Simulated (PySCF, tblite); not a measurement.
# CH₂ClMgO₂+, an ion with solvent molecules: infrared bands, interaction energy, NMR shifts and K edges, part 2 of 3

tblite 0.8.0 and PySCF 2.14.0. Atoms count from 0, parts from 1.

## 5. Interaction energy: PBE0-D3(BJ)/def2-TZVP

Job settings and geometry (Å):

```
{"job": {"kind": "inter", "xc": "PBE0", "basis": "def2-TZVP", "disp": "d3bj", "pairs": false}, "charge": 1, "multiplicity": 1, "parts": [{"atoms": "0-1", "charge": 1, "multiplicity": 1}, {"atoms": "2-6", "charge": 0, "multiplicity": 1}]}
Mg     0.092274     0.496308     0.635221
Cl    -0.308694    -0.711165    -1.110341
O      0.234000     2.898365     3.982308
C      0.862319     2.175057     3.140098
O      0.325558     1.586157     2.192488
H     -0.726336     2.946389     3.807832
H      1.946894     2.119180     3.335819
```

Method: PBE0-D3(BJ)/def2-TZVP interaction energy, counterpoise and uncorrected, gas phase.

The log of the run:

```text
part 1, own basis, geometry of the cluster
coarse grid: 3248 points
cycle   1  E = -659.7448681522  dE =  3.664e-01  |g| = 3.469e-01  |ddm| = 1.668e+00
cycle   2  E = -659.6737447337  dE =  7.112e-02  |g| = 6.022e-01  |ddm| = 1.306e+00
cycle   3  E = -659.7900832280  dE = -1.163e-01  |g| = 3.880e-02  |ddm| = 7.901e-01
cycle   4  E = -659.7902792403  dE = -1.960e-04  |g| = 1.194e-02  |ddm| = 3.673e-02
cycle   5  E = -659.7902975735  dE = -1.833e-05  |g| = 1.823e-03  |ddm| = 9.177e-03
cycle   6  E = -659.7902982156  dE = -6.421e-07  |g| = 7.600e-04  |ddm| = 1.880e-03
final grid: 23280 points
cycle   7  E = -659.7930697339  dE = -7.428e-06  |g| = 2.912e-03  |ddm| = 6.162e-03
cycle   8  E = -659.7930689241  dE =  8.098e-07  |g| = 2.938e-03  |ddm| = 4.891e-03
cycle   9  E = -659.7930709046  dE = -1.980e-06  |g| = 4.780e-04  |ddm| = 3.435e-03
cycle  10  E = -659.7930709763  dE = -7.169e-08  |g| = 4.392e-05  |ddm| = 5.551e-04
cycle  11  E = -659.7930709766  dE = -3.547e-10  |g| = 8.273e-06  |ddm| = 4.028e-05
converged SCF energy = -659.7930709766

part 2, own basis, geometry of the cluster
coarse grid: 4504 points
cycle   1  E = -189.4891758692  dE =  5.507e-01  |g| = 8.918e-01  |ddm| = 1.692e+00
cycle   2  E = -189.0528251406  dE =  4.364e-01  |g| = 1.748e+00  |ddm| = 1.713e+00
cycle   3  E = -189.6191839593  dE = -5.664e-01  |g| = 3.168e-01  |ddm| = 1.355e+00
cycle   4  E = -189.6362754375  dE = -1.709e-02  |g| = 7.954e-02  |ddm| = 1.855e-01
cycle   5  E = -189.6372865802  dE = -1.011e-03  |g| = 1.451e-02  |ddm| = 4.140e-02
cycle   6  E = -189.6373285635  dE = -4.198e-05  |g| = 3.849e-03  |ddm| = 9.581e-03
cycle   7  E = -189.6373314458  dE = -2.882e-06  |g| = 8.249e-04  |ddm| = 3.264e-03
final grid: 44368 points
cycle   8  E = -189.6343794378  dE = -1.470e-05  |g| = 9.001e-03  |ddm| = 1.603e-02
cycle   9  E = -189.6343442174  dE =  3.522e-05  |g| = 1.660e-02  |ddm| = 1.166e-02
cycle  10  E = -189.6343920288  dE = -4.781e-05  |g| = 2.129e-03  |ddm| = 8.756e-03
cycle  11  E = -189.6343928189  dE = -7.901e-07  |g| = 2.805e-04  |ddm| = 1.106e-03
cycle  12  E = -189.6343928313  dE = -1.242e-08  |g| = 5.397e-05  |ddm| = 1.414e-04
cycle  13  E = -189.6343928319  dE = -5.896e-10  |g| = 1.109e-05  |ddm| = 4.479e-05
converged SCF energy = -189.6343928319

part 1, own basis, relaxed alone
coarse grid: 3248 points
cycle   1  E = -659.7456729285  dE =  3.703e-01  |g| = 3.461e-01  |ddm| = 1.669e+00
cycle   2  E = -659.6784170703  dE =  6.726e-02  |g| = 5.923e-01  |ddm| = 1.287e+00
cycle   3  E = -659.7903540845  dE = -1.119e-01  |g| = 3.847e-02  |ddm| = 7.732e-01
cycle   4  E = -659.7905466012  dE = -1.925e-04  |g| = 1.158e-02  |ddm| = 3.600e-02
cycle   5  E = -659.7905633848  dE = -1.678e-05  |g| = 1.756e-03  |ddm| = 8.856e-03
cycle   6  E = -659.7905639708  dE = -5.859e-07  |g| = 7.291e-04  |ddm| = 1.805e-03
final grid: 23280 points
cycle   7  E = -659.7933420450  dE = -6.502e-06  |g| = 2.859e-03  |ddm| = 5.676e-03
cycle   8  E = -659.7933412950  dE =  7.500e-07  |g| = 2.863e-03  |ddm| = 4.754e-03
cycle   9  E = -659.7933431619  dE = -1.867e-06  |g| = 4.652e-04  |ddm| = 3.326e-03
cycle  10  E = -659.7933432293  dE = -6.749e-08  |g| = 4.212e-05  |ddm| = 5.343e-04
cycle  11  E = -659.7933432297  dE = -3.256e-10  |g| = 7.169e-06  |ddm| = 3.820e-05
converged SCF energy = -659.7933432297

part 2, own basis, relaxed alone
coarse grid: 4504 points
cycle   1  E = -189.5033781135  dE =  5.290e-01  |g| = 8.761e-01  |ddm| = 1.705e+00
cycle   2  E = -189.1768867577  dE =  3.265e-01  |g| = 1.597e+00  |ddm| = 1.405e+00
cycle   3  E = -189.6298728201  dE = -4.530e-01  |g| = 2.651e-01  |ddm| = 1.050e+00
cycle   4  E = -189.6416945802  dE = -1.182e-02  |g| = 7.399e-02  |ddm| = 1.581e-01
cycle   5  E = -189.6425868100  dE = -8.922e-04  |g| = 1.300e-02  |ddm| = 3.870e-02
cycle   6  E = -189.6426209938  dE = -3.418e-05  |g| = 3.240e-03  |ddm| = 8.693e-03
cycle   7  E = -189.6426230224  dE = -2.029e-06  |g| = 6.536e-04  |ddm| = 2.650e-03
final grid: 44368 points
cycle   8  E = -189.6401022087  dE = -1.604e-05  |g| = 9.019e-03  |ddm| = 1.992e-02
cycle   9  E = -189.6400718457  dE =  3.036e-05  |g| = 1.590e-02  |ddm| = 1.079e-02
cycle  10  E = -189.6401149946  dE = -4.315e-05  |g| = 1.878e-03  |ddm| = 7.839e-03
cycle  11  E = -189.6401156112  dE = -6.166e-07  |g| = 2.776e-04  |ddm| = 9.957e-04
cycle  12  E = -189.6401156235  dE = -1.231e-08  |g| = 5.170e-05  |ddm| = 1.386e-04
cycle  13  E = -189.6401156240  dE = -5.497e-10  |g| = 1.160e-05  |ddm| = 4.395e-05
converged SCF energy = -189.6401156240

cluster
final grid: 67648 points
cycle   1  E = -849.5005563399  dE = -2.655e-02  |g| = 3.858e-01  |ddm| = 8.325e-01
cycle   2  E = -849.4128006906  dE =  8.776e-02  |g| = 8.014e-01  |ddm| = 5.904e-01
cycle   3  E = -849.5298239225  dE = -1.170e-01  |g| = 2.871e-02  |ddm| = 3.717e-01
cycle   4  E = -849.5299460758  dE = -1.222e-04  |g| = 9.386e-03  |ddm| = 2.373e-02
cycle   5  E = -849.5299619051  dE = -1.583e-05  |g| = 3.349e-03  |ddm| = 7.791e-03
cycle   6  E = -849.5299642160  dE = -2.311e-06  |g| = 1.184e-03  |ddm| = 2.823e-03
cycle   7  E = -849.5299644392  dE = -2.232e-07  |g| = 2.819e-04  |ddm| = 5.883e-04
cycle   8  E = -849.5299644530  dE = -1.383e-08  |g| = 7.682e-05  |ddm| = 1.759e-04
cycle   9  E = -849.5299644542  dE = -1.214e-09  |g| = 2.256e-05  |ddm| = 8.072e-05
cycle  10  E = -849.5299644544  dE = -1.119e-10  |g| = 2.864e-06  |ddm| = 1.758e-05
converged SCF energy = -849.5299644544

part 1 in the basis of the cluster
final grid: 67648 points
cycle   1  E = -659.7936695422  dE = -5.985e-04  |g| = 1.972e-03  |ddm| = 2.796e-01
cycle   2  E = -659.7936707525  dE = -1.210e-06  |g| = 1.218e-03  |ddm| = 1.051e-02
cycle   3  E = -659.7936710198  dE = -2.673e-07  |g| = 6.961e-04  |ddm| = 2.162e-03
cycle   4  E = -659.7936711502  dE = -1.303e-07  |g| = 9.797e-05  |ddm| = 7.982e-04
cycle   5  E = -659.7936711515  dE = -1.343e-09  |g| = 1.115e-05  |ddm| = 7.765e-05
cycle   6  E = -659.7936711515  dE = -3.024e-11  |g| = 2.831e-06  |ddm| = 1.202e-05
converged SCF energy = -659.7936711515

part 2 in the basis of the cluster
final grid: 67648 points
cycle   1  E = -189.6350914784  dE = -6.961e-04  |g| = 4.860e-03  |ddm| = 3.400e-01
cycle   2  E = -189.6350922054  dE = -7.271e-07  |g| = 7.049e-03  |ddm| = 2.013e-02
cycle   3  E = -189.6351004828  dE = -8.277e-06  |g| = 1.860e-03  |ddm| = 4.638e-03
cycle   4  E = -189.6351010743  dE = -5.915e-07  |g| = 6.266e-04  |ddm| = 1.277e-03
cycle   5  E = -189.6351011458  dE = -7.149e-08  |g| = 1.236e-04  |ddm| = 4.768e-04
cycle   6  E = -189.6351011485  dE = -2.735e-09  |g| = 1.053e-05  |ddm| = 5.859e-05
cycle   7  E = -189.6351011485  dE = -2.620e-11  |g| = 2.164e-06  |ddm| = 1.142e-05
converged SCF energy = -189.6351011485

Interaction energy (kcal/mol)
  counterpoise      -64.160
  uncorrected       -64.980
  dispersion part    -0.661
  deformation         3.763
  binding           -60.397

Decomposition of the uncorrected value (kcal/mol)
  electrostatic     -53.737
  Pauli              24.534
  orbital           -35.115
  dispersion         -0.661

Charge of each part in the cluster: 0.927 0.073
```

Run time: 26 s. Hardware: 1 thread of Arm Neoverse N1, shared host; peak memory 0.57 GiB.

Contacts at this geometry (a selection, picked against the atoms' radii; other short pairs can be missing):

```
   atoms  distance (Å)  kind (by distance and angle)  angle (°)
Mg0···O4          1.92              bonding distance          –
Mg0···C3          3.11  inside the van der Waals sum          –
```

The decomposition goes in steps from the parts' own densities: electrostatics between them unchanged, then the rise on making their orbitals orthogonal (called Pauli here; it holds the exchange-correlation between the parts too, so it can be small or negative at long range), then orbital relaxation, then the dispersion term. Charges of the parts share the cluster's density out in proportion to the parts' own densities.

The SCF energies in the log hold no dispersion term; the tabulated energies do.

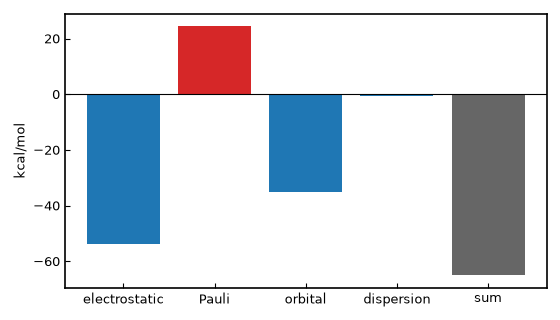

The terms of the uncorrected interaction energy.

The parts:

```
part     SMILES  deformation (kcal/mol)  HOMO alone (eV)  charge in the cluster (e)
   1  [Mg+][Cl]                    0.17           -13.84                      0.927
   2       O=CO                    3.59            -8.54                      0.073
```

## 6. Nuclear shieldings: PBE0/pcSseg-1

Job settings and geometry (Å):

```
{"job": {"kind": "nmr", "xc": "PBE0", "basis": "pcSseg-1"}, "charge": 1, "multiplicity": 1, "parts": [{"atoms": "0-1", "charge": 1, "multiplicity": 1}, {"atoms": "2-6", "charge": 0, "multiplicity": 1}]}
Mg     0.092274     0.496308     0.635221
Cl    -0.308694    -0.711165    -1.110341
O      0.234000     2.898365     3.982308
C      0.862319     2.175057     3.140098
O      0.325558     1.586157     2.192488
H     -0.726336     2.946389     3.807832
H      1.946894     2.119180     3.335819
```

With the program's defaults for keys left out, this is: GIAO PBE0/pcSseg-1 NMR shielding, non-relativistic, gas phase.

The log of the run:

```text
coarse grid: 7752 points
cycle   1  E = -849.1873851766  dE =  9.669e-01  |g| = 8.448e-01  |ddm| = 2.531e+00
cycle   2  E = -849.0340658482  dE =  1.533e-01  |g| = 1.271e+00  |ddm| = 1.369e+00
cycle   3  E = -849.3301315679  dE = -2.961e-01  |g| = 1.101e-01  |ddm| = 7.557e-01
cycle   4  E = -849.3315881309  dE = -1.457e-03  |g| = 7.540e-02  |ddm| = 1.203e-01
cycle   5  E = -849.3325889298  dE = -1.001e-03  |g| = 1.293e-02  |ddm| = 4.309e-02
cycle   6  E = -849.3326186024  dE = -2.967e-05  |g| = 4.375e-03  |ddm| = 1.346e-02
cycle   7  E = -849.3326224962  dE = -3.894e-06  |g| = 5.931e-04  |ddm| = 4.549e-03
final grid: 67648 points
cycle   8  E = -849.3816201638  dE = -1.602e-05  |g| = 9.805e-03  |ddm| = 1.225e-02
cycle   9  E = -849.3816006804  dE =  1.948e-05  |g| = 1.424e-02  |ddm| = 1.082e-02
cycle  10  E = -849.3816348105  dE = -3.413e-05  |g| = 1.162e-03  |ddm| = 6.898e-03
cycle  11  E = -849.3816349767  dE = -1.662e-07  |g| = 5.606e-04  |ddm| = 7.883e-04
cycle  12  E = -849.3816350304  dE = -5.376e-08  |g| = 5.192e-05  |ddm| = 2.721e-04
cycle  13  E = -849.3816350309  dE = -4.134e-10  |g| = 2.308e-05  |ddm| = 7.496e-05
converged SCF energy = -849.3816350309

GIAO shielding tensors (ppm)
atom      isotropic    diamagn.    paramagn.     s11        s22        s33       span
  0 Mg     552.833     708.572    -155.739    473.899    478.398    706.201    232.302
  1 Cl    1079.132    1147.903     -68.771   1042.277   1047.411   1147.707    105.430
  2 O       81.147     379.932    -298.786   -109.150    142.349    210.240    319.390
  3 C        5.796     248.901    -243.105    -60.094    -13.651     91.133    151.226
  4 O       59.871     410.411    -350.540   -127.120     12.399    294.335    421.454
  5 H       22.631      30.685      -8.055     19.278     19.489     29.125      9.846
  6 H       23.164      24.927      -1.763     19.208     23.551     26.733      7.524

== part 1 alone, relaxed ==
coarse grid: 3248 points
cycle   1  E = -659.6807404964  dE =  3.816e-01  |g| = 3.298e-01  |ddm| = 1.690e+00
cycle   2  E = -659.5985073755  dE =  8.223e-02  |g| = 6.222e-01  |ddm| = 1.573e+00
cycle   3  E = -659.7282377068  dE = -1.297e-01  |g| = 3.167e-02  |ddm| = 9.564e-01
cycle   4  E = -659.7283613623  dE = -1.237e-04  |g| = 1.327e-02  |ddm| = 3.076e-02
cycle   5  E = -659.7283975476  dE = -3.619e-05  |g| = 1.731e-03  |ddm| = 1.241e-02
cycle   6  E = -659.7283987322  dE = -1.185e-06  |g| = 4.257e-04  |ddm| = 3.604e-03
final grid: 23280 points
cycle   7  E = -659.7405800557  dE = -7.201e-06  |g| = 3.067e-03  |ddm| = 4.826e-03
cycle   8  E = -659.7405797210  dE =  3.347e-07  |g| = 2.445e-03  |ddm| = 4.706e-03
cycle   9  E = -659.7405808467  dE = -1.126e-06  |g| = 5.984e-04  |ddm| = 3.613e-03
cycle  10  E = -659.7405809648  dE = -1.180e-07  |g| = 4.225e-05  |ddm| = 8.577e-04
cycle  11  E = -659.7405809649  dE = -1.588e-10  |g| = 2.652e-06  |ddm| = 2.806e-05
converged SCF energy = -659.7405809649

GIAO shielding tensors (ppm)
atom      isotropic    diamagn.    paramagn.     s11        s22        s33       span
  0 Mg     618.030     704.178     -86.148    573.427    573.427    707.234    133.807
  1 Cl     990.467    1146.334    -155.867    910.435    910.438   1150.528    240.093

== part 2 alone, relaxed ==
coarse grid: 4504 points
cycle   1  E = -189.3698240817  dE =  5.275e-01  |g| = 8.622e-01  |ddm| = 1.884e+00
cycle   2  E = -189.0674598295  dE =  3.024e-01  |g| = 1.541e+00  |ddm| = 1.290e+00
cycle   3  E = -189.4935433439  dE = -4.261e-01  |g| = 2.622e-01  |ddm| = 9.400e-01
cycle   4  E = -189.5052782978  dE = -1.173e-02  |g| = 6.898e-02  |ddm| = 1.670e-01
cycle   5  E = -189.5060638455  dE = -7.855e-04  |g| = 1.185e-02  |ddm| = 3.648e-02
cycle   6  E = -189.5060926983  dE = -2.885e-05  |g| = 3.143e-03  |ddm| = 8.875e-03
cycle   7  E = -189.5060945946  dE = -1.896e-06  |g| = 5.957e-04  |ddm| = 2.135e-03
final grid: 44368 points
cycle   8  E = -189.5434924335  dE = -2.212e-06  |g| = 9.880e-03  |ddm| = 1.014e-02
cycle   9  E = -189.5434585891  dE =  3.384e-05  |g| = 1.698e-02  |ddm| = 1.221e-02
cycle  10  E = -189.5435081496  dE = -4.956e-05  |g| = 2.041e-03  |ddm| = 8.537e-03
cycle  11  E = -189.5435088877  dE = -7.381e-07  |g| = 1.318e-04  |ddm| = 1.061e-03
cycle  12  E = -189.5435088908  dE = -3.087e-09  |g| = 2.211e-05  |ddm| = 8.498e-05
cycle  13  E = -189.5435088909  dE = -9.737e-11  |g| = 6.977e-06  |ddm| = 2.068e-05
converged SCF energy = -189.5435088909

GIAO shielding tensors (ppm)
atom      isotropic    diamagn.    paramagn.     s11        s22        s33       span
  0 O      118.169     392.390    -274.221    -48.017    153.687    248.838    296.855
  1 C       21.915     248.490    -226.575    -84.343     68.005     82.083    166.426
  2 O     -114.464     399.919    -514.384   -366.834   -233.176    256.617    623.450
  3 H       25.467      31.475      -6.007     20.820     23.319     32.263     11.443
  4 H       23.649      27.173      -3.524     20.235     23.550     27.161      6.926
```

Wall time 15 s (1 thread of Arm Neoverse N1, shared host); peak memory 0.48 GiB.

The references, computed at this level on geometries of the same kind, shield at (ppm): 1H TMS 31.27, 13C TMS 184.4, 17O H2O 334.6, 35Cl HCl 943. Their shielding less the atom's gives the shift. The references are single molecules in the gas phase, so shifts against H2O, NH3, PH3, H3PO4 or CFCl3 are not on the usual liquid scales and can be off by tens of ppm.

```
atoms                         environment  σ (ppm)  δ (ppm)
   C3             carbon bonded to 2 O, H      5.8    178.6
   H5   hydrogen on an oxygen bonded to C    22.63     8.64
   H6  hydrogen on a carbon bonded to 2 O    23.16     8.10
  Mg0                  Mg bonded to Cl, O      553        –
  Cl1               chlorine bonded to Mg     1079     -136
   O4              oxygen bonded to C, Mg     59.9    274.7
   O2               oxygen bonded to C, H     81.1    253.4
```

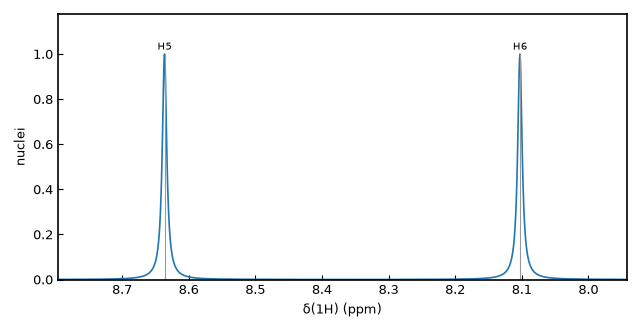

1H lines at the computed shifts, without couplings. Lines are broadened to a width of 0.01 ppm (Lorentzian).

The run also stored atomic charges by several schemes (e):

```
atoms  Mulliken    IAO  Hirshfeld  ESP fit
  Mg0      1.36   1.64       0.91     1.05
  Cl1     -0.45  -0.73      -0.28    -0.41
   O2     -0.23  -0.34      -0.06    -0.38
   C3      0.54   0.49       0.29     0.46
   O4     -0.72  -0.66      -0.23    -0.35
```

Mulliken charges:

```
atom  value (e)
 Mg0       1.36
 Cl1      -0.45
  O2      -0.23
  C3       0.54
  O4      -0.72
  H5       0.29
  H6       0.20
```

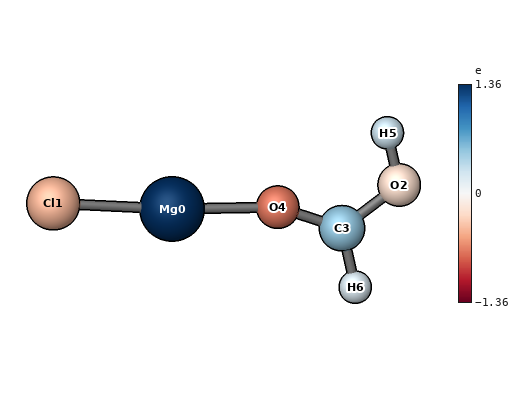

Mulliken charges, as colours on the atoms.

Mayer bond orders: Mg0–Cl1 0.91, O2–C3 1.40, C3–O4 1.54, Mg0–O4 0.16.

Against the parts alone, each relaxed by itself:

```
atom  σ alone (ppm)  σ in the cluster  shift on binding (ppm)
  O4        -114.46             59.87                 -174.34
 Cl1         990.47           1079.13                  -88.67
 Mg0         618.03            552.83                  +65.20
  O2         118.17             81.15                  +37.02
  C3          21.91              5.80                  +16.12
  H5          25.47             22.63                   +2.84
  H6          23.65             23.16                   +0.48
```

[end of part 2 of 3]
